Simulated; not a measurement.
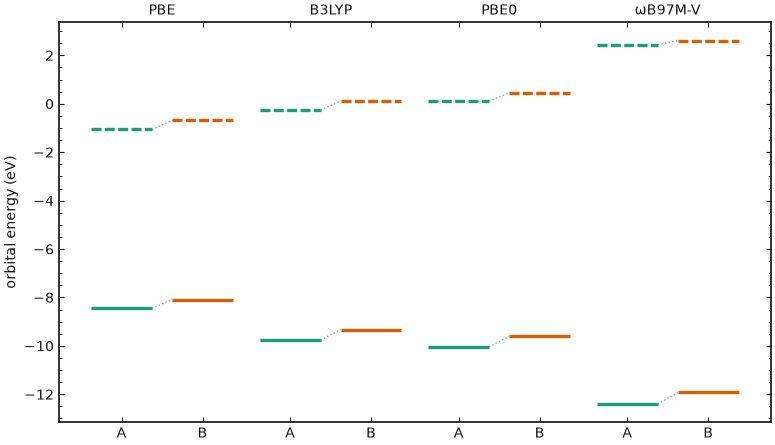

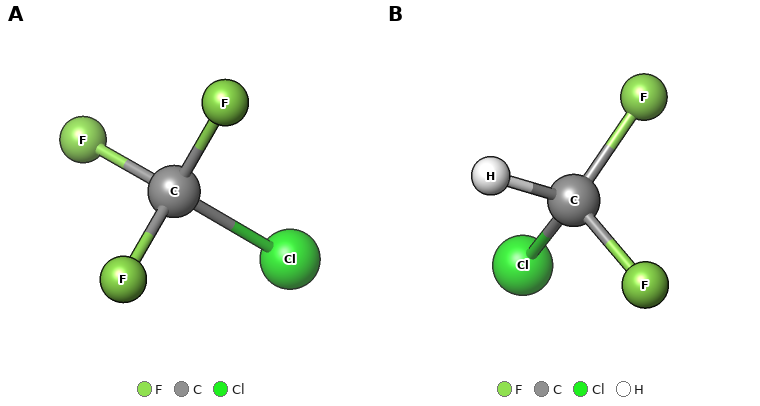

One change: A, CClF₃ (SMILES FC(F)(F)Cl), becomes B, CHClF₂ (SMILES FC(F)Cl). F on C is replaced by H. HOMO (solid) and LUMO (dashed) computed in def2-TZVPP at PBE0-D4/def2-TZVP geometries, both minima by their frequencies, gas phase. Empty levels above zero depend strongly on the basis.

**What does the change do to HOMO and LUMO?**

PBE: the HOMO rises by 0.36 eV, the LUMO rises by 0.38 eV, and the separation goes from 7.39 to 7.40 eV. B3LYP: the HOMO rises by 0.44 eV, the LUMO rises by 0.37 eV, and the separation goes from 9.51 to 9.44 eV. PBE0: the HOMO rises by 0.45 eV, the LUMO rises by 0.36 eV, and the separation goes from 10.15 to 10.06 eV. ωB97M-V: the HOMO rises by 0.47 eV, the LUMO rises by 0.16 eV, and the separation goes from 14.84 to 14.54 eV.

**Do the functionals agree on the effect?**

They agree on the direction for both levels; the HOMO shift lies between 0.36 and 0.47 eV and the LUMO shift between 0.16 and 0.38 eV, while the separations themselves differ by up to 7.5 eV between functionals.
